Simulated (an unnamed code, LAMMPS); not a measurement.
# Liquid gamma-butyrolactone at 300 K (120 atoms): a short ab initio trajectory, part 2 of 2

Wanted: a short trajectory of liquid gamma-butyrolactone at 300 K (120 atoms) with its pair distributions.

unnamed code; Kohn-Sham DFT, PBE+D4, PAW (set soft_2), plane waves.

The cell: 20 O, 40 C and 60 H. The network of contacts between molecules at the start is that of the classical potential that made the cell. The density was typed from a rule of thumb and may lie off the real one at this temperature. Sampling is at Γ alone, for a cell whose shortest periodic width is 11 Å.

So far. Step 3 (Single point at the start): Neighbours are counted within 1.34 Å (H-C), 1.85 Å (C-C), 1.73 Å (C-O).

## 4. Dynamics started at 300 K

Without a thermostat the total energy must stay constant, which tests forces and time step. The time step is 0.5 fs, short enough for the stretching of bonds to hydrogen.

Input file input.yaml:

```yaml
crystal:
  lattice:
    - [10.81536, 0.0, 0.0]
    - [0.0, 10.81536, 0.0]
    - [0.0, 0.0, 10.81536]
  atoms:
    [... the 120 atom lines of step 3 ...]
kpoints:
  mp_grid: { grid: [1, 1, 1] }
hamiltonian:
  xc: pbe
  dispersion: d4
scf:
  occupations: { method: fixed }
output:
  forces: true
md:
  timestep: 0.5
  n_steps: 480
  ensemble: nve
  temperature: 300
  initial_velocities: maxwell_boltzmann
  seed: 8000
```

The run is started by

```sh
> dft run input.yaml --threads 4 --pin off --max-ram 8192MiB --backend cpu --events-out ev --progress --plain --runs-dir out
```

Numbers of over 12 decimals in the logs are rounded to 6 here.

The program printed:

```text
Warning: md: disabling space-group detection — thermal motion breaks the input geometry's symmetry, so no spatial operation reduces the k-mesh or symmetrises the density; time reversal is kept, so that k and −k are solved as one point where they differ and the mesh holds both, and exact exchange and, on two spinor components, a DFT+U term hold to it where the run has them: [...]
Engine: dft, aarch64-unknown-linux-gnu
Pseudopotentials: kind: paw
Pseudopotential: O, paw, valence charge 6, recommended cutoff 420 eV (normal), O.paw
Pseudopotential: C, paw, valence charge 4, recommended cutoff 420 eV (normal), C.paw
Pseudopotential: H, paw, valence charge 1, recommended cutoff 420 eV (normal), H.paw
[... 5 lines on functional and potentials left out ...]
Crystal: 120 atoms, lattice volume = 1265.094 Å³
Basis set: ecut = 420 eV, 24837 PW (Γ), exchange–correlation on 150×150×150 points (8 copies of the dense FFT grid, shifted against one another)
Bands: 290, of which v1, the nominal top of the filled ones, is band 170 counted from 1 (169 counted from 0)
Symmetry: 1 space group operations
k-points: 1
[... 7 lines on functional and potentials left out ...]
Initial density: superposition of atomic densities (neutral atoms: chi_scale 0, normalization atom), corrected by the library's trained network
Initial wavefunctions: pseudopotential atomic-orbital guess
Functional: x = pbe(κ = 0.804, μ = 0.219515), c = pbe(β = 0.066725)
SCF iter   1: F=—  HF=-22338.510117 eV  |F-HF|=—  |Δ(HF+E_count)|=         —  Δρ=6.32e-3  dr2=4.94e-1  ethr=1.77e-3  ⟨swp⟩=5.0  Hψ=925  notcnv=0  defer=115
preconditioner: auto → Resta (q_TF=auto, 2.192 Å⁻¹)  ε∞=2.3  [insulator: Δε(μ)=4.622 eV  Ē_g=16.597 eV  n_scr=250 (ndim 8)  ℏωp=19.3 eV  f_vac=0.248  ε∞_Penn≈2.3]
SCF iter   2: F=—  HF=-22338.437568 eV  |F-HF|=—  |Δ(HF+E_count)|=   7.25e-2  Δρ=3.51e-3  dr2=1.16e-1  ethr=1.45e-4  ⟨swp⟩=2.0  Hψ=462  notcnv=0  defer=116
SCF iter   3: F=—  HF=-22338.432651 eV  |F-HF|=—  |Δ(HF+E_count)|=   4.92e-3  Δρ=1.66e-3  dr2=3.65e-2  ethr=3.40e-5  ⟨swp⟩=2.0  Hψ=340  notcnv=0  defer=47
automatic band count: iteration 3 solves 219 bands in place of 290: the levels show a gap, and the empty bands left out lie too high to hold charge; the band table lists the bands solved (type scf.n_extra_bands for more)
SCF iter   4: F=—  HF=-22338.432286 eV  |F-HF|=—  |Δ(HF+E_count)|=   3.65e-4  Δρ=4.77e-4  dr2=3.52e-3  ethr=1.07e-5  ⟨swp⟩=3.0  Hψ=340  notcnv=0  defer=47
SCF iter   5: F=—  HF=-22338.432427 eV  |F-HF|=—  |Δ(HF+E_count)|=   1.41e-4  Δρ=2.51e-4  dr2=8.14e-4  ethr=1.04e-6  ⟨swp⟩=2.0  Hψ=394  notcnv=0  defer=47
SCF iter   6: F=—  HF=-22338.432365 eV  |F-HF|=—  |Δ(HF+E_count)|=   6.21e-5  Δρ=9.75e-5  dr2=1.20e-4  ethr=2.39e-7  ⟨swp⟩=2.0  Hψ=349  notcnv=0  defer=44
[...]
md step    19: t =     9.50 fs  T =   361.2 K  F+E_penalty+E_count = -22339.37197799 eV  E_kin = 5.556158 eV  conserved = -22333.81582024 eV  (5 SCF iters, 3 dispersion substeps)
md step    24: t =    12.00 fs  T =   339.3 K  F+E_penalty+E_count = -22339.03530529 eV  E_kin = 5.219789 eV  conserved = -22333.81551587 eV  (4 SCF iters, 3 dispersion substeps)
md step    29: t =    14.50 fs  T =   317.9 K  F+E_penalty+E_count = -22338.70146236 eV  E_kin = 4.889427 eV  conserved = -22333.81203558 eV  (4 SCF iters, 3 dispersion substeps)
md step    34: t =    17.00 fs  T =   340.8 K  F+E_penalty+E_count = -22339.06052060 eV  E_kin = 5.241486 eV  conserved = -22333.81903429 eV  (4 SCF iters, 3 dispersion substeps)
[...]
md step   389: t =   194.50 fs  T =   358.0 K  F+E_penalty+E_count = -22339.32047874 eV  E_kin = 5.506039 eV  conserved = -22333.81443942 eV  (4 SCF iters, 3 dispersion substeps)
md step   394: t =   197.00 fs  T =   352.6 K  F+E_penalty+E_count = -22339.23924497 eV  E_kin = 5.424082 eV  conserved = -22333.81516274 eV  (4 SCF iters, 3 dispersion substeps)
md step   399: t =   199.50 fs  T =   353.0 K  F+E_penalty+E_count = -22339.24480003 eV  E_kin = 5.430189 eV  conserved = -22333.81461129 eV  (5 SCF iters, 3 dispersion substeps)
md step   402: t =   201.00 fs  T =   358.9 K  F+E_penalty+E_count = -22339.33756378 eV  E_kin = 5.521137 eV  conserved = -22333.81642694 eV  (4 SCF iters, 3 dispersion substeps)
[...]
Step cancelled. What follows is not a result of the run: it is the report of the last solve that finished, which converged after 4 SCF iterations.
Free energy (F): -22339.337564 eV
Harris-Foulkes:  -22339.337564 eV  (|F-HF|=7.21e-9)
Internal energy: -22339.337564 eV  (E = F + TS)
E sigma→0 (E₀):  -22339.337564 eV
Fermi energy:    -0.686103 eV
--- Per-component energies (eV) ---
  E_band       = -2721.023479
  E_kinetic    = 7945.625476
  E_local      = -25799.779460  (includes V_loc(G=0)·N_el)
  E_nonlocal   = 2148.183650
  E_hartree    = 9471.709498
  E_xc         = -3916.556438
  E_vxc        = -4929.251287  (∫ρ·V_xc dr)
  E_paw        = -7169.480012  (= ΣΔE_a)
  E_vpaw       = -1029.189059  (= ΣTr[D̂ρ^β])
  E_aug_tail   = -0.032424  (compensation charges beyond the density's cutoff)
  E_ewald      = -5013.156918
  E_disp       = -5.850935  (pairwise vdW)
  E_smearing   = -0.000000  (= −TS)
  E_closure    = 0.000000  (closes the sum)
  Σ components = -22339.337564   (vs F -22339.337564, Δ=0.00e0)
--- Forces (eV/Å), atoms counted from 1 ---
  atom   1  O      1.30968403     0.64600615     0.81340521
  atom   2  C      0.89674957    -0.35222349    -0.98783980
  atom   3  C     -0.22065142    -0.86656304     0.66682269
  atom   4  C      0.96585539    -0.63855889    -1.50071191
  atom   5  C      0.15032788    -0.15185114    -1.61710459
  atom   6  O     -0.54689860     0.65753014     1.10181354
  atom   7  H     -0.19536615     0.13454371    -0.06905009
  atom   8  H     -0.97254805     0.67949821     0.33711221
[...]
atom  13  O     -0.11254942    -0.54423811     0.41464620
  atom  14  C     -2.03494528    -0.04859768    -0.05499863
[...]
atom 119  H      0.28468160    -0.34984411    -1.29767669
  atom 120  H      0.14189717     0.80892356    -0.85881071
  max |Σ_I F_I| component: 1.03e-4 eV/Å
End of that report.
Error: SIGTERM received: cancelled by the caller after 3 completed SCF iterations
```

It took 77 min on 4 threads of Arm Neoverse N1, shared host; peak memory 1.3 GiB.

The walk was cut short by its limit. What follows describes the steps that were made.

Rows from the run:

```
time (fs)  T (K)  potential (meV/atom)  conserved (meV/atom)
      0.0    300                   0.0                  0.00
     13.5    318                  -2.3                  0.04
     27.0    359                  -7.6                  0.00
     40.0    337                  -4.8                  0.01
     53.5    327                  -3.5                  0.01
     67.0    374                  -9.5                  0.01
     80.5    323                  -2.9                  0.02
     94.0    330                  -3.9                  0.02
    107.0    351                  -6.6                  0.00
    120.5    400                 -12.9                 -0.02
    134.0    316                  -2.1                  0.02
    147.5    326                  -3.3                  0.01
    161.0    364                  -8.2                  0.02
    174.0    382                 -10.5                 -0.01
    187.5    368                  -8.7                  0.01
    201.0    359                  -7.6                  0.00
```

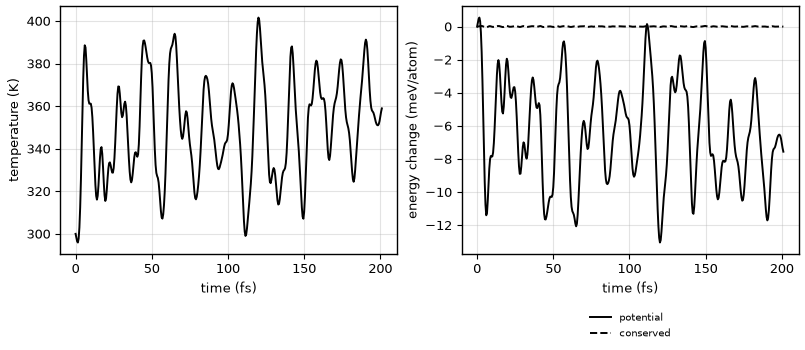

Temperature and energies against time.

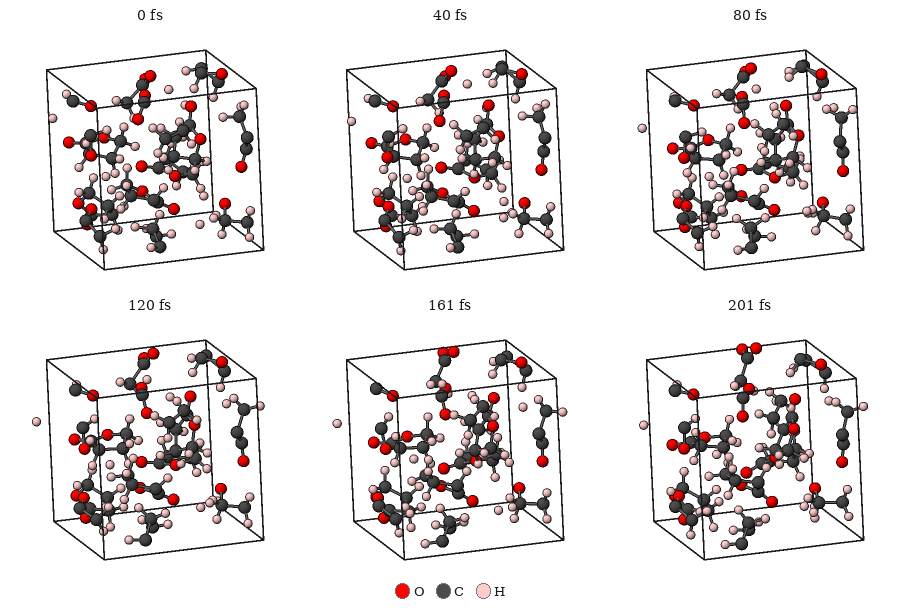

6 frames of the run. Bonds to atoms that aren't drawn are left out.

Mean square displacement from the first frame to the last: O 0.53 Å², C 0.53 Å², H 1.3 Å².

Mean square displacement against time lag:

```
time lag (fs)   C (Å²)  H (Å²)   O (Å²)
          0.5   2.0e-5  1.9e-4   1.7e-5
          8.5  0.00489  0.0318  0.00454
         17.0   0.0136  0.0666   0.0146
         25.5   0.0213  0.0807   0.0259
         29.5   0.0251  0.0957   0.0314
         38.0   0.0355   0.140   0.0443
         46.0   0.0483   0.175   0.0586
         54.5   0.0634   0.223   0.0754
         63.0   0.0804   0.279   0.0939
         71.0   0.0991   0.327    0.114
         75.5    0.111   0.356    0.126
         83.5    0.133   0.418    0.151
         92.0    0.158   0.485    0.178
        100.5    0.181   0.547    0.204
```

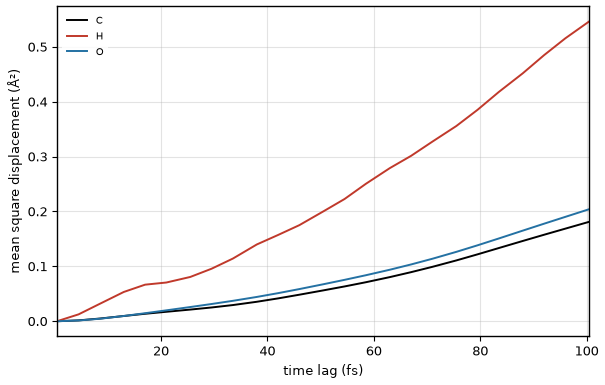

Mean square displacement, plotted against time lag.

The drift taken off is the plain mean over atoms, not the centre of mass, so with hydrogen in the cell the heavy atoms' values at short lags are too large.

Over the second half of 201 fs the temperature averages 352 K with swings of 23 K r.m.s. The conserved energy stays within 0.04 meV/atom. From first frame to last H has the largest mean square displacement, 1.3 Å² at the end; the farthest move is 2.38 Å. The mean temperature of 352 K lies well off the 300 K of the input: without a thermostat, the energy that the start releases heats the cell. The run spans 0.20 ps, too short for its means to be equilibrium values.

## 5. Distances and neighbours late in the run

The g(r) is a mean over the second half; what follows it is taken at the last frame.

Bonds before and after, by the cutoffs listed below:

```
pair  bonds before  bonds after  mean before (Å)  mean after (Å)  spread before (Å)  spread after (Å)
 H-C            60           60            1.098           1.103              0.024             0.028
 C-C            30           30            1.492           1.538              0.029             0.046
 C-O            30           30            1.337           1.350              0.086             0.126
```

Density 1.13 g/cm³, 10.54 Å³ an atom.

Mean of 14 frames. g(r), total and by pair (bins of 0.2 Å):

```
r (Å)  total   H-H   H-C   H-O   C-C   C-O   O-O
 1.00   1.88  0.00  5.65  0.00  0.00  0.00  0.00
 1.20   2.08  0.00  4.79  0.00  0.00  4.37  0.00
 1.40   0.85  0.00  0.00  0.00  2.07  5.59  0.00
 1.60   0.80  0.27  0.00  0.00  6.02  0.62  0.00
 1.80   0.60  2.40  0.00  0.00  0.00  0.00  0.00
 2.00   0.45  0.23  0.51  1.36  0.00  0.00  0.00
 2.20   1.71  0.71  3.66  0.85  0.46  0.09  4.10
 2.40   1.24  1.54  0.26  0.67  2.87  2.84  0.88
 2.60   0.56  1.03  0.24  1.12  0.03  0.33  0.00
 2.80   0.80  1.01  0.73  1.79  0.00  0.01  0.00
 3.00   0.99  1.33  1.01  1.75  0.00  0.17  0.17
 3.20   0.93  0.89  1.09  1.47  0.02  0.65  0.84
 3.40   0.96  0.76  1.08  1.09  0.30  1.59  0.83
 3.60   0.85  0.70  0.81  0.77  0.62  1.76  0.45
 3.80   0.91  0.85  0.90  1.00  0.79  1.08  0.61
 4.00   0.96  1.04  0.84  1.19  0.89  0.90  0.68
 4.20   0.93  0.82  0.86  1.20  0.98  0.96  0.77
 4.40   0.93  0.81  0.87  1.05  1.19  0.94  0.86
 4.60   0.94  0.90  0.91  0.95  1.14  0.95  0.98
 4.80   1.06  0.98  1.06  1.02  1.17  1.13  1.23
 5.00   1.06  1.02  1.10  0.99  1.15  0.98  1.35
 5.20   1.02  1.04  1.04  0.85  1.19  0.96  0.98
```

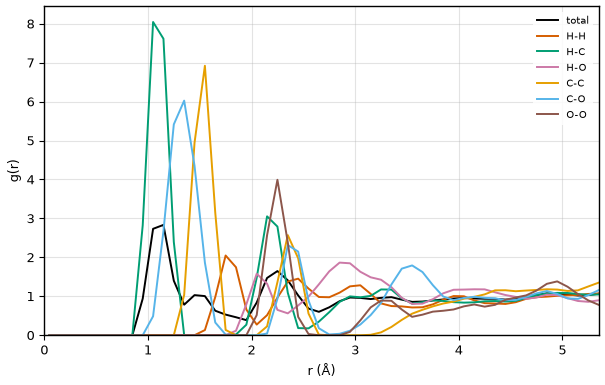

Pair distribution functions, lightly smoothed.

Bonds by pair of elements; cutoffs follow the first minimum of g(r), held within bounds set by covalent radii, and pairs that aren't listed don't count as bonded:

```
pair A-B  cutoff (Å)  bonds  mean length (Å)  spread (Å)  shortest (Å)  B about A  A about B
     H-C        1.34     60             1.10       0.028          1.05          1        1.5
     C-C        1.85     30             1.54       0.046          1.45        1.5        1.5
     C-O        1.73     30             1.35       0.126          1.19       0.75        1.5
```

How many atoms have how many bonded neighbours:

```
element  mean   1   2   3   4
      C  3.75   0   0  10  30
      H     1  60   0   0   0
      O   1.5  10  10   0   0
```

Bond angles, per cent of each kind in bins of 5°:

```
angle (°)  C-C-H  H-C-H  C-C-O  H-C-O  C-C-C
   95–100    0.0    6.7    3.3    5.0   15.0
  100–105    6.0   10.0   20.0   30.0   60.0
  105–110   32.0   53.3   16.7   50.0   25.0
  110–115   38.0   20.0   23.3   10.0    0.0
  115–120   19.0   10.0    3.3    5.0    0.0
  120–125    5.0    0.0   16.7    0.0    0.0
  125–130    0.0    0.0   16.7    0.0    0.0
```

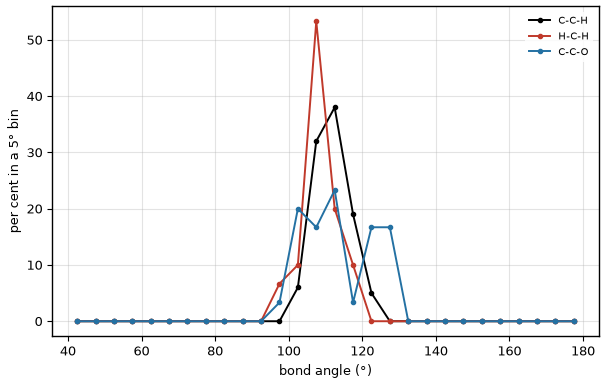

Distributions of the most common bond angles.

Bond angles (no mean is given where the spread exceeds 20°):

```
angle  count  mean (°)  spread (°)
C-C-H    100       112         4.8
H-C-H     30       108         4.4
C-C-O     30       114         9.2
H-C-O     20       107         3.7
C-C-C     20       103         2.9
```

Bond length by coordination (bonds to H left out):

```
element  coordination  atoms  mean bond length (Å)
      C             3     10                  1.35
      C             4     30                  1.54
      O             1     10                  1.21
      O             2     10                  1.42
```

Rings of the network by King's shortest-path rule, up to 12 atoms, one path for each pair of neighbours; H, halogens, alkali and alkaline-earth atoms are left out, and the last column divides by all other atoms, bonded or not:

```
ring size (atoms)  rings  per network atom
                5     10             0.167
```

By these cutoffs 75 % of C atoms have 4, all H atoms have 1 and 50 % of O atoms have 1 and as many 2 bonded neighbours. The C-C-H angle averages 112° with a spread of 5°. All rings counted have 5 atoms.

## 6. Summary of results

| Quantity | Value |
| --- | --- |
| mean temperature, second half | 352.1 K |
| temperature swing, second half | 23.34 K |
| slope of the conserved energy against time, by least squares | 0.0049 meV/atom/ps |
| wall time of the 2 DFT runs | 77 min |

Over the second half of 201 fs the temperature averages 352 K with swings of 23 K r.m.s. The conserved energy stays within 0.04 meV/atom. The mean temperature of 352 K lies well off the 300 K of the input: without a thermostat, the energy that the start releases heats the cell. The run spans 0.20 ps, too short for its means to be equilibrium values. By these cutoffs 75 % of C atoms have 4, all H atoms have 1 and 50 % of O atoms have 1 and as many 2 bonded neighbours.

What to keep in mind: The force components of 0.96 eV/Å r.m.s. hold both thermal displacement and the mismatch between the potential that made the cell and DFT, above all in bond lengths inside molecules. The network of contacts between molecules at the start is that of the classical potential that made the cell; DFT moved the atoms only locally, and no bond changed.

[Logs are printed without paths, hosts, clocks, repeated set-up lines and the standing remarks that a program may print on its own settings, such as how far it seeks lower states.]

[Hosts, paths, dates, database ids (printed as entryN), source tags and the programs' standing remarks are cut or masked in the printed files.]
